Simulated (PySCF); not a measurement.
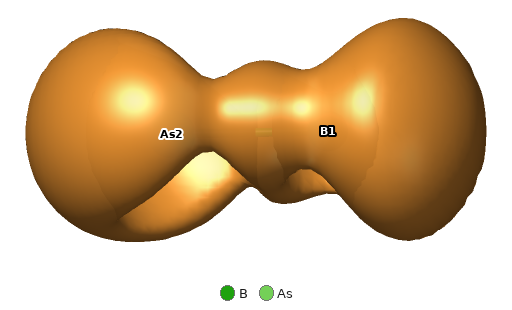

Figure. BAs (triplet). Isosurface of the ELF at 0.75 (orange), seen from one side. Core shells and regions of very low density are left out.

Computed with PySCF, PBE0/cc-pVDZ(-PP), non-relativistic Hamiltonian with scalar-relativistic core potentials where named, at a bond length of 1.860 Å.

**Where are the electrons localised?**

The ELF exceeds this value in one joined region spread over several atoms (As, B), in which their bonds and any lone pairs are merged.

Values along some short contacts:
B–As (1.86 Å): the ELF peaks at about 0.85 between the atoms; a covalent bond.
